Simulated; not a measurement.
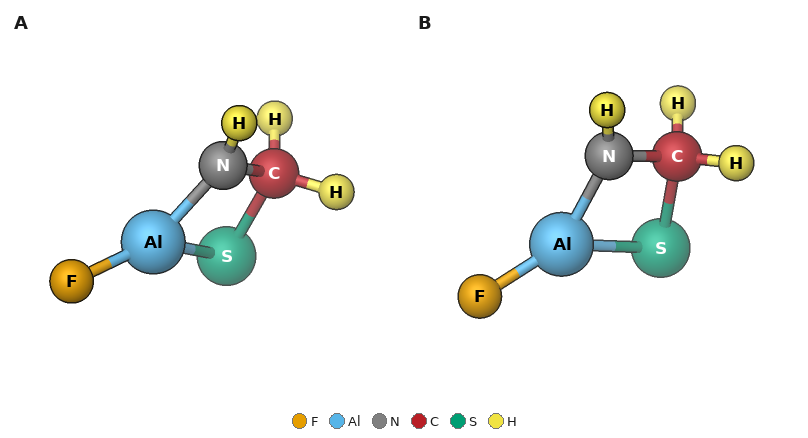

Atoms fade into the background with distance from the viewer. The geometry was computed by an optimisation with PBE0-D4/def2-TZVP.

### Are A and B the same structure? If not, how do they differ?

Yes. They are the same structure, CH3AlFNS ([F][Al]1[NH]C[S]1), seen from two directions. With point group Cs it is achiral, so its mirror image would be the same too.

Run time: the PBE0-D4/def2-TZVP relaxation behind this (8 atoms in its input) needed 37 s of wall time on 2 threads of Arm Neoverse V2. The host was shared, and the program was a development build.
